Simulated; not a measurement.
# Lu3NbF: a trial structure relaxed

The task: take a trial cell of Lu3NbF to zero force and stress.

Method: DFT PBE, scalar-relativistic, plane waves, PAW.

1 further run of the same task is left out (set aside as unsound or not needed).

## (1) The starting structure

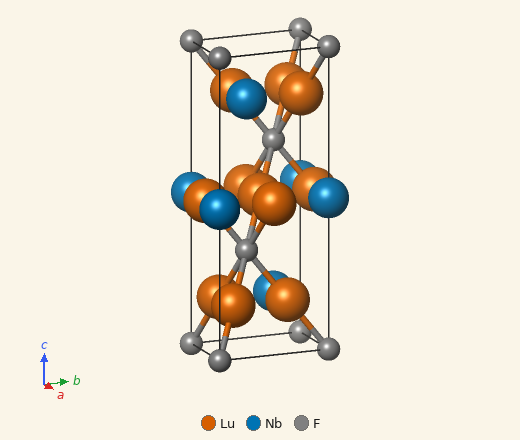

Start, viewed slightly off an axis; lutetium orange, niobium blue, fluorine grey. Atoms on the faces are drawn again on the opposite ones. The cell drawn here is the conventional one.

As a file:

```
Lu Nb F
1.0
     2.29090    1.32265    3.21331
    -2.29090    1.32265    3.21331
     0.00000   -2.64530    3.21331
Lu Nb F
3 1 1
Cartesian
  0.0000 -1.3227 1.6067
  1.1454 0.6613 1.6067
  -1.1454 0.6613 1.6067
  0.0000 0.0000 4.8200
  0.0000 0.0000 0.0000
```

The cell is invented: random cell by space group and Wyckoff sites (R-3m, No. 166). The dimensions are guesses.

## (2) A first look at the guess

input.yaml

```yaml
crystal:
  lattice:
    - [2.29089951, 1.32265145, 3.2133059]
    - [-2.29089951, 1.32265145, 3.2133059]
    - [0.0, -2.64530289, 3.2133059]
  atoms:
    - { symbol: Lu, position: [0.0, 0.0, 0.5] }
    - { symbol: Lu, position: [0.5, 0.0, 0.0] }
    - { symbol: Lu, position: [0.0, 0.5, 0.0] }
    - { symbol: Nb, position: [0.5, 0.5, 0.5] }
    - { symbol: F, position: [0.0, 0.0, 0.0] }
basis:
  ecutwfc: 420
kpoints:
  mp_grid: { grid: [6, 6, 6] }
hamiltonian:
  xc: pbe
scf:
  occupations: { method: gaussian, width: 0.1 }
  lower_state_search: "off"
output:
  forces: true
  stress: true
  eigenvalues: true
```

The run is started by

```bash
dft run input.yaml --threads 1 --pin off --max-ram 2560MiB --backend cpu --events-out ev --progress --plain --runs-dir out
```

Standard output, cut to the lines that bear on the results:

```text
Warning: RAYON_NUM_THREADS=1 ignored (pool sized by the plan → 1); use --threads N
[...]
Pseudopotentials: kind: paw
Pseudopotential: Lu, paw, valence charge 25, recommended cutoff 420 eV (normal), Lu.paw
Pseudopotential: Nb, paw, valence charge 13, recommended cutoff 420 eV (normal), Nb.paw
Pseudopotential: F, paw, valence charge 7, recommended cutoff 420 eV (normal), F.paw
Functional definition: PBE
[...]
Crystal: 5 atoms, lattice volume = 58.419 Å³
Basis set: ecut = 420 eV, 1127 PW (Γ), exchange–correlation on 60×60×60 points (8 copies of the dense FFT grid, shifted against one another)
Bands: 57, of which v1, the nominal top of the filled ones, is band 48 counted from 1 (47 counted from 0)
Symmetry: 12 space group operations
Space group: R-3m (ITA 166), of the structure as read, at distance tolerance 3.9e-5 Å
k-points: 32 of 216
[...]
SCF iter   1: F=—  HF=-49535.888891 eV  |F-HF|=—  |Δ(HF+E_count)|=         —  Δρ=3.35e-2  dr2=9.35e-1  ethr=1.77e-3  ⟨swp⟩=11.2  Hψ=11834  notcnv=0  defer=12
[...]
SCF iter  11: F=-49535.638038 eV  HF=-49535.638038 eV  |F-HF|=1.62e-9  |Δ(HF+E_count)|=   2.89e-9  Δρ=3.65e-6  dr2=6.07e-9  ethr=1.05e-10  ⟨swp⟩=24.4  Hψ=18798  notcnv=0
[...]
SCF converged after 11 iterations
Free energy (F): -49535.638038 eV
[...]
E sigma→0 (E₀):  -49535.632383 eV
Entropy (-TS):   -0.011309 eV (-2.262 meV/atom)
Fermi energy:    28.373685 eV
[...]
--- Forces (eV/Å), atoms counted from 1 ---
  atom   1  Lu     0.00000000     0.00000000    -0.00000000
  atom   2  Lu     0.00000000    -0.00000000     0.00000000
  atom   3  Lu    -0.00000000     0.00000000    -0.00000000
  atom   4  Nb     0.00000000     0.00000000     0.00000000
  atom   5  F      0.00000000     0.00000000     0.00000000
[...]
--- Stress (GPa, compression-positive) ---
      244.498222       0.000000       0.000000
        0.000000     244.498222      -0.000000
       -0.000000      -0.000000      48.451490
  P = ⅓ Tr σ = 179.1493 GPa (1791.493 kbar)
--- Band table (eV; the first three rows and the last of 32) ---
[...]
```

It took 21 s on 1 thread of Intel Xeon at 2.50GHz (Skylake/Cascade Lake), shared host; peak memory 0.43 GiB.

The probe gives pressure 179.1 GPa, largest force 0.00 eV/Å, gap on this mesh none (metal). A guess like this is first relaxed loosely on the coarse mesh.

## (3) Rough relaxation on the coarse mesh

input.yaml, as its differences from that of step 2:

```diff
@@ -24 +24,6 @@
   eigenvalues: true
+relax:
+  adjacent_minimum: "off"
+  f_tol: 0.04
+  max_steps: 70
+  cell: { stress_tol: 0.4 }
```

The run is started by

```bash
dft run input.yaml --threads 1 --pin off --max-ram 2560MiB --backend cpu --events-out ev --progress --plain --runs-dir out
```

Standard output:

```text
Warning: RAYON_NUM_THREADS=1 ignored (pool sized by the plan → 1); use --threads N
Engine: dft, x86_64-unknown-linux-gnu
[... 5 set-up lines as earlier in the session ...]
  parameter kappa = 0.804
  parameter beta = 0.06672455060314922
  exchange = pbe_x(kappa = kappa, mu = beta*pi^2/3)
  correlation = pbe_c(beta = beta)
Crystal: 5 atoms, lattice volume = 58.419 Å³
Basis set: ecut = 420 eV, 1127 PW (Γ), exchange–correlation on 60×60×60 points (8 copies of the dense FFT grid, shifted against one another)
Bands: 57, of which v1, the nominal top of the filled ones, is band 48 counted from 1 (47 counted from 0)
[... 2 set-up lines as earlier in the session ...]
k-points: 32 of 216
Non-local potential: Lu, projectors of the file, l = 0: 3, l = 1: 2, l = 2: 2, l = 3: 3
Non-local potential: Nb, projectors of the file, l = 0: 3, l = 1: 2, l = 2: 2, l = 3: 1
Non-local potential: F, projectors of the file, l = 0: 2, l = 1: 2, l = 2: 1
PAW form: soft (Blöchl's): semilocal exchange-correlation on the pseudo side does not see the compensation charge
PAW one-centre angular grid: Lu, 590 points (default); XC on 64 Gauss nodes
PAW one-centre angular grid: Nb, 590 points (default); XC on 64 Gauss nodes
PAW one-centre angular grid: F, 110 points (default); XC on 64 Gauss nodes
Initial density: superposition of atomic densities (neutral atoms: chi_scale 0, normalization atom), corrected by the library's trained network
Initial wavefunctions: pseudopotential atomic-orbital guess
Functional: x = pbe(κ = 0.804, μ = 0.2195149727645171), c = pbe(β = 0.06672455060314922)
SCF iter   1: F=—  HF=-49535.888893 eV  |F-HF|=—  |Δ(HF+E_count)|=         —  Δρ=3.35e-2  dr2=9.35e-1  ethr=1.77e-3  ⟨swp⟩=11.2  Hψ=11831  notcnv=0  defer=12
preconditioner: auto → Kerker (q_TF=auto, 2.959 Å⁻¹)  [metal: Δε(μ)=0.066 eV  Ē_g=15.882 eV  σ=0.100 eV  W_gap=0.35  n_scr=20 (ndim 8)  ℏωp=45.3 eV  f_vac=0.000  D(μ)=2.50/eV (n_scr^D=20)]
SCF iter   2: F=—  HF=-49535.717661 eV  |F-HF|=—  |Δ(HF+E_count)|=   1.71e-1  Δρ=1.68e-2  dr2=2.58e-1  ethr=9.84e-4  ⟨swp⟩=3.8  Hψ=3525  notcnv=0  defer=106
SCF iter   3: F=—  HF=-49535.714677 eV  |F-HF|=—  |Δ(HF+E_count)|=   2.98e-3  Δρ=1.46e-2  dr2=1.48e-1  ethr=2.72e-4  ⟨swp⟩=3.9  Hψ=4789  notcnv=0  defer=107
SCF iter   4: F=—  HF=-49535.639220 eV  |F-HF|=—  |Δ(HF+E_count)|=   7.55e-2  Δρ=5.03e-3  dr2=1.47e-2  ethr=1.56e-4  ⟨swp⟩=4.0  Hψ=5250  notcnv=0  defer=104
SCF iter   5: F=—  HF=-49535.638785 eV  |F-HF|=—  |Δ(HF+E_count)|=   4.35e-4  Δρ=1.72e-3  dr2=2.22e-3  ethr=1.54e-5  ⟨swp⟩=2.7  Hψ=3405  notcnv=0  defer=104
SCF iter   6: F=—  HF=-49535.638135 eV  |F-HF|=—  |Δ(HF+E_count)|=   6.50e-4  Δρ=8.26e-4  dr2=3.37e-4  ethr=2.33e-6  ⟨swp⟩=3.8  Hψ=4749  notcnv=0  defer=104
SCF iter   7: F=—  HF=-49535.638052 eV  |F-HF|=—  |Δ(HF+E_count)|=   8.26e-5  Δρ=2.27e-4  dr2=3.44e-5  ethr=3.55e-7  ⟨swp⟩=2.9  Hψ=3745  notcnv=0  defer=104
SCF iter   8: F=—  HF=-49535.638039 eV  |F-HF|=—  |Δ(HF+E_count)|=   1.29e-5  Δρ=1.28e-4  dr2=9.82e-6  ethr=3.62e-8  ⟨swp⟩=4.0  Hψ=5000  notcnv=0  defer=104
SCF iter   9: F=—  HF=-49535.638038 eV  |F-HF|=—  |Δ(HF+E_count)|=   1.58e-6  Δρ=6.99e-5  dr2=1.38e-6  ethr=1.03e-8  ⟨swp⟩=2.7  Hψ=3629  notcnv=0  defer=104
SCF iter  10: F=—  HF=-49535.638038 eV  |F-HF|=—  |Δ(HF+E_count)|=   1.90e-7  Δρ=1.20e-5  dr2=1.00e-7  ethr=1.46e-9  ⟨swp⟩=3.4  Hψ=4295  notcnv=0  defer=104
SCF iter  11: F=-49535.638038 eV  HF=-49535.638038 eV  |F-HF|=1.50e-9  |Δ(HF+E_count)|=   1.11e-9  Δρ=3.61e-6  dr2=5.98e-9  ethr=1.05e-10  ⟨swp⟩=25.1  Hψ=18851  notcnv=0
SCF 1 converged in 11 iterations: F = -49535.638038 eV  dr2 = 5.98e-9
relax step   1: F+E_penalty+E_count = -49535.63803753 eV  Δ(F+E_penalty+E_count) = +0.000e0 eV  max|allowed force component| = 5.512e-29 eV/Å  Δτ_max = 0.0000 Å  P = +179.149 GPa  Ω = 58.419 Å³  (11 SCF iters, dr2 threshold 1.00e-7 eV, accepted)
[... from here on, the SCF cycles and remarks between the steps are left out ...]
relax step   2: F+E_penalty+E_count = -49543.01043743 eV  Δ(F+E_penalty+E_count) = -7.372e0 eV  max|allowed force component| = 6.374e-29 eV/Å  Δτ_max = 0.0000 Å  P = +114.917 GPa  Ω = 64.852 Å³  energy of the carried Pulay correction = -1.790e-2 eV  (10 SCF iters, dr2 threshold 5.00e-7 eV, accepted)
relax step   3: F+E_penalty+E_count = -49548.01541295 eV  Δ(F+E_penalty+E_count) = -5.005e0 eV  max|allowed force component| = 1.006e-28 eV/Å  Δτ_max = 0.0000 Å  P = +73.064 GPa  Ω = 71.559 Å³  energy of the carried Pulay correction = -3.481e-2 eV  (10 SCF iters, dr2 threshold 5.00e-7 eV, accepted)
relax step   4: F+E_penalty+E_count = -49551.41563720 eV  Δ(F+E_penalty+E_count) = -3.400e0 eV  max|allowed force component| = 7.952e-29 eV/Å  Δτ_max = 0.0000 Å  P = +43.963 GPa  Ω = 78.439 Å³  energy of the carried Pulay correction = -5.067e-2 eV  (9 SCF iters, dr2 threshold 5.00e-7 eV, accepted)
relax step   5: F+E_penalty+E_count = -49553.54511430 eV  Δ(F+E_penalty+E_count) = -2.129e0 eV  max|allowed force component| = 4.817e-29 eV/Å  Δτ_max = 0.0000 Å  P = +23.910 GPa  Ω = 85.059 Å³  energy of the carried Pulay correction = -6.483e-2 eV  (9 SCF iters, dr2 threshold 5.00e-7 eV, accepted)
relax step   6: F+E_penalty+E_count = -49554.71015125 eV  Δ(F+E_penalty+E_count) = -1.165e0 eV  max|allowed force component| = 2.062e-28 eV/Å  Δτ_max = 0.0000 Å  P = +7.936 GPa  Ω = 90.489 Å³  energy of the carried Pulay correction = -7.614e-2 eV  (9 SCF iters, dr2 threshold 5.00e-7 eV, accepted)
relax step   7: F+E_penalty+E_count = -49555.09936766 eV  Δ(F+E_penalty+E_count) = -3.892e-1 eV  max|allowed force component| = 2.491e-28 eV/Å  Δτ_max = 0.0000 Å  P = -1.240 GPa  Ω = 91.837 Å³  energy of the carried Pulay correction = -8.035e-2 eV  (8 SCF iters, dr2 threshold 5.00e-7 eV, accepted)
relax step   8: F+E_penalty+E_count = -49555.13462659 eV  Δ(F+E_penalty+E_count) = -3.526e-2 eV  max|allowed force component| = 2.798e-29 eV/Å  Δτ_max = 0.0000 Å  P = +1.380 GPa  Ω = 89.745 Å³  energy of the carried Pulay correction = -7.721e-2 eV  (8 SCF iters, dr2 threshold 5.00e-7 eV, accepted)
relax step   9: F+E_penalty+E_count = -49555.13903916 eV  Δ(F+E_penalty+E_count) = -4.413e-3 eV  max|allowed force component| = 1.145e-29 eV/Å  Δτ_max = 0.0000 Å  P = -0.529 GPa  Ω = 90.106 Å³  energy of the carried Pulay correction = -7.812e-2 eV  (6 SCF iters, dr2 threshold 5.00e-7 eV, accepted)
relax step  10: F+E_penalty+E_count = -49555.13979589 eV  Δ(F+E_penalty+E_count) = -7.567e-4 eV  max|allowed force component| = 3.744e-29 eV/Å  Δτ_max = 0.0000 Å  P = +0.026 GPa  Ω = 89.884 Å³  energy of the carried Pulay correction = -7.772e-2 eV  (6 SCF iters, dr2 threshold 5.00e-7 eV, accepted)
relax step  11: F+E_penalty+E_count = -49556.78596463 eV  Δ(F+E_penalty+E_count) = -1.646e0 eV  max|allowed force component| = 6.206e-29 eV/Å  Δτ_max = 0.0000 Å  P = +18.428 GPa  Ω = 89.884 Å³  stress off target by 2.54e1 GPa  SCF on the basis re-selected at this cell (its energy is not comparable with the rows above)  (10 SCF iters)
relax step  12: F+E_penalty+E_count = -49557.62658343 eV  Δ(F+E_penalty+E_count) = -8.406e-1 eV  max|allowed force component| = 6.079e-29 eV/Å  Δτ_max = 0.0000 Å  P = +11.922 GPa  Ω = 94.407 Å³  energy of the carried Pulay correction = -6.734e-3 eV  (9 SCF iters, dr2 threshold 5.00e-7 eV, accepted)
relax step  13: F+E_penalty+E_count = -49558.15761354 eV  Δ(F+E_penalty+E_count) = -5.310e-1 eV  max|allowed force component| = 5.133e-29 eV/Å  Δτ_max = 0.0000 Å  P = +5.762 GPa  Ω = 99.595 Å³  energy of the carried Pulay correction = -1.789e-2 eV  (9 SCF iters, dr2 threshold 5.00e-7 eV, accepted)
relax step  14: F+E_penalty+E_count = -49558.36025740 eV  Δ(F+E_penalty+E_count) = -2.026e-1 eV  max|allowed force component| = 5.417e-29 eV/Å  Δτ_max = 0.0000 Å  P = +1.526 GPa  Ω = 103.544 Å³  energy of the carried Pulay correction = -2.843e-2 eV  (8 SCF iters, dr2 threshold 5.00e-7 eV, accepted)
relax step  15: F+E_penalty+E_count = -49558.36378501 eV  Δ(F+E_penalty+E_count) = -3.528e-3 eV  max|allowed force component| = 5.981e-29 eV/Å  Δτ_max = 0.0000 Å  P = -0.212 GPa  Ω = 105.591 Å³  energy of the carried Pulay correction = -3.356e-2 eV  (7 SCF iters, dr2 threshold 5.00e-7 eV, accepted)
relax step  16: F+E_penalty+E_count = -49558.45449614 eV  Δ(F+E_penalty+E_count) = -9.071e-2 eV  max|allowed force component| = 9.508e-29 eV/Å  Δτ_max = 0.0000 Å  P = +0.618 GPa  Ω = 105.591 Å³  stress off target by 1.01e0 GPa  SCF on the basis re-selected at this cell (its energy is not comparable with the rows above)  (8 SCF iters)
relax step  17: F+E_penalty+E_count = -49558.45823177 eV  Δ(F+E_penalty+E_count) = -3.736e-3 eV  max|allowed force component| = 6.732e-29 eV/Å  Δτ_max = 0.0000 Å  P = +0.158 GPa  Ω = 106.221 Å³  energy of the carried Pulay correction = -6.144e-4 eV  (7 SCF iters, dr2 threshold 5.00e-7 eV, accepted)
relax step  18: F+E_penalty+E_count = -49558.45894483 eV  Δ(F+E_penalty+E_count) = -7.131e-4 eV  max|allowed force component| = 1.016e-28 eV/Å  Δτ_max = 0.0000 Å  P = +0.160 GPa  Ω = 106.221 Å³  stress off target by 1.61e-1 GPa  SCF on the basis re-selected at this cell (its energy is not comparable with the rows above)  (6 SCF iters)
basis re-selected at this cell: Δ(F+E_penalty+E_count) = -7.131e-4 eV, ΔP = +0.002 GPa vs the last step (what re-selecting the basis moved, of the pressure what is left beyond the Pulay correction that the steps carried, after the strain that the cell walked since its last selection, with what the two solves' SCF thresholds leave and, on support functions, any second-order correction that the steps lacked; it is no measure of the basis error at this ecutwfc). This SCF's stress stands 1.61e-1 GPa from its target on what of the cell is left free (relax.cell.stress_tol is 4.00e-1 GPa) and its largest allowed force component is 1.02e-28 eV/Å (relax.f_tol is 4.00e-2 eV/Å): within both
SCF converged after 6 iterations
Free energy (F): -49558.458945 eV
Harris-Foulkes:  -49558.458945 eV  (|F-HF|=1.38e-10)
Internal energy: -49558.441598 eV  (E = F + TS)
E sigma→0 (E₀):  -49558.450272 eV
Entropy (-TS):   -0.017346 eV (-3.469 meV/atom)
Fermi energy:    15.244336 eV
--- Per-component energies (eV) ---
  E_band       = -12.565547
  E_kinetic    = 1856.817924
  E_local      = -21577.894270  (includes V_loc(G=0)·N_el)
  E_nonlocal   = 1924.614470
  E_hartree    = 8995.552438
  E_xc         = -909.114109
  E_vxc        = -1089.160137  (∫ρ·V_xc dr)
  E_paw        = -25397.558632  (= ΣΔE_a)
  E_vpaw       = 881.948827  (= ΣTr[D̂ρ^β])
  E_aug_tail   = 0.002192  (compensation charges beyond the density's cutoff)
  E_ewald      = -14450.861612
  E_smearing   = -0.017346  (= −TS)
  E_closure    = 0.000000  (closes the sum)
  Σ components = -49558.458945   (vs F -49558.458945, Δ=0.00e0)
--- Forces (eV/Å), atoms counted from 1 ---
  atom   1  Lu     0.00000000    -0.00000000    -0.00000000
  atom   2  Lu     0.00000000    -0.00000000    -0.00000000
  atom   3  Lu    -0.00000000    -0.00000000    -0.00000000
  atom   4  Nb    -0.00000000     0.00000000     0.00000000
  atom   5  F     -0.00000000     0.00000000    -0.00000000
  max |Σ_I F_I| component: 6.68e-29 eV/Å
--- Stress (GPa, compression-positive) ---
        0.160971      -0.000000       0.000000
       -0.000000       0.160971      -0.000000
        0.000000      -0.000000       0.158728
  P = ⅓ Tr σ = 0.1602 GPa (1.602 kbar)
--- Band table (eV; the first three rows and the last of 32) ---
  k-point 0: bands = ["-41.0427", "-40.9939", "-40.9939", "-39.3880", "-15.4290", "-15.4290", "-15.4290", "-12.8761", "-12.1637", "-12.1637", "-12.1637", "-11.5575", "-11.5575", "-11.5575", "-11.5222", "-11.5221", "-11.5221", "5.9046", "5.9046", "5.9046", "9.7427", "10.1688", "10.1834", "10.1834", "10.1834", "10.1877", "10.1877", "10.1877", "10.2408", "10.2408", "10.2408", "10.2690", "10.2690", "10.2737", "10.2737", "10.2737", "10.2832", "10.2832", "10.2832", "10.3196", "10.3196", "10.3196", "12.9190", "12.9190", "13.6773", "13.6773", "13.6773", "16.5628", "16.5631", "16.5631", "16.5865", "18.0343", "18.0344", "18.0344", "18.6367", "18.6367", "20.4389"]
[... 3 lines left out ...]
--- Relaxed structure (15 steps of the walk, 15 accepted, 3 SCFs on fresh bases) ---
  F+E_penalty+E_count = -49558.45894483 eV   max|allowed force component| = 1.016e-28 eV/Å   (the final SCF, on the basis selected at the relaxed cell)
  cell:  # Å, volume = 106.2213 Å³
    - [3.348773129138051, 1.9334150689810667, 2.734320537755476]
    - [-3.348773129138051, 1.9334150689810667, 2.734320537755476]
    - [-4.365503850516028e-33, -3.8668301337074498, 2.734320540763928]
  atoms:
    - { symbol: Lu, position: [2.7755575615628914e-17, 2.7755575615628914e-17, 0.5] }
    - { symbol: Lu, position: [0.5, 0.0, 2.7755575615628914e-17] }
    - { symbol: Lu, position: [0.0, 0.5, 2.7755575615628914e-17] }
    - { symbol: Nb, position: [0.5, 0.5, 0.5] }
    - { symbol: F, position: [-5.074673179768102e-34, -5.328425532306751e-34, -4.482591358442969e-34] }
```

Run time: 7.3 min. Hardware: 1 thread of Intel Xeon at 2.50GHz (Skylake/Cascade Lake), shared host; peak memory 0.51 GiB.

Step by step:

| step | energy from step 1 (eV/cell) | largest force component (eV/Å) | pressure (GPa) | volume (Å³) |
| --- | --- | --- | --- | --- |
| 1 | 0.0000 | 0.0000 | 179.15 | 58.42 |
| 2 | -7.3724 | 0.0000 | 114.92 | 64.85 |
| 3 | -12.3774 | 0.0000 | 73.06 | 71.56 |
| 4 | -15.7776 | 0.0000 | 43.96 | 78.44 |
| 5 | -17.9071 | 0.0000 | 23.91 | 85.06 |
| 6 | -19.0721 | 0.0000 | 7.94 | 90.49 |
| 7 | -19.4613 | 0.0000 | -1.24 | 91.84 |
| 8 | -19.4966 | 0.0000 | 1.38 | 89.74 |
| 9 | -19.5010 | 0.0000 | -0.53 | 90.11 |
| 10 | -19.5018 | 0.0000 | 0.03 | 89.88 |
| 11 | -21.1479 | 0.0000 | 18.43 | 89.88 |
| 12 | -21.9885 | 0.0000 | 11.92 | 94.41 |
| 13 | -22.5196 | 0.0000 | 5.76 | 99.59 |
| 14 | -22.7222 | 0.0000 | 1.53 | 103.54 |
| 15 | -22.7257 | 0.0000 | -0.21 | 105.59 |
| 16 | -22.8165 | 0.0000 | 0.62 | 105.59 |
| 17 | -22.8202 | 0.0000 | 0.16 | 106.22 |
| 18 | -22.8209 | 0.0000 | 0.16 | 106.22 |

Step 1 is the start. Steps 11, 16, 18 each repeat the geometry before them on a plane-wave basis chosen anew, so the energy can jump there without any move.

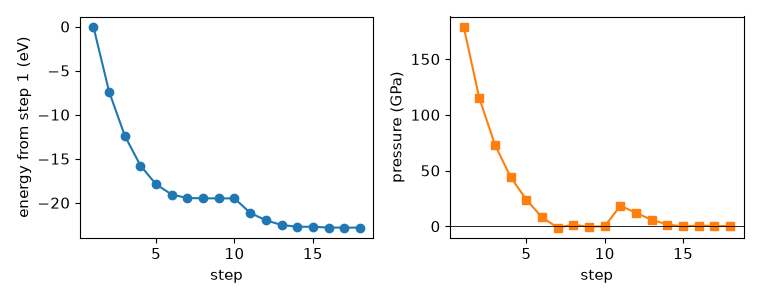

Energy and pressure along the relaxation.

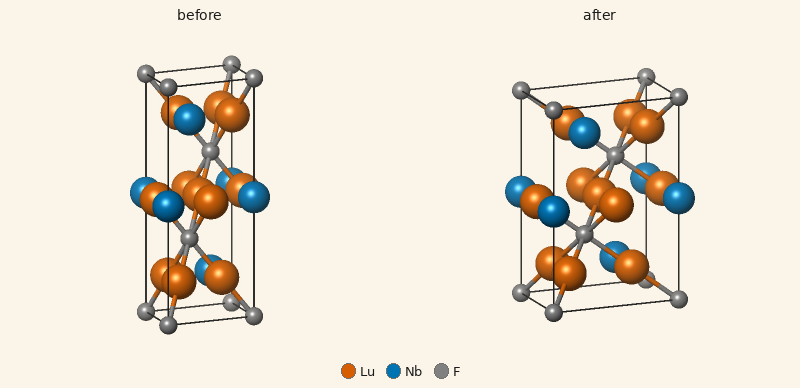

The structure before (left) and after (right) the relaxation, drawn at the same scale.

Lengths and angles in the start's conventional setting:

|  | before | after | change |
| --- | --- | --- | --- |
| a (Å) | 4.582 | 6.698 | +46.2 % |
| b (Å) | 4.582 | 6.698 | +46.2 % |
| c (Å) | 9.640 | 8.203 | -14.9 % |
| volume (Å³/atom) | 11.68 | 21.24 | +81.8 % |
| shortest distance (Å) | 2.081 | 2.368 | +13.8 % |
| space group (0.01 Å) | R-3m | Pm-3m | changed |

(Part 1 of 2 ends here.)
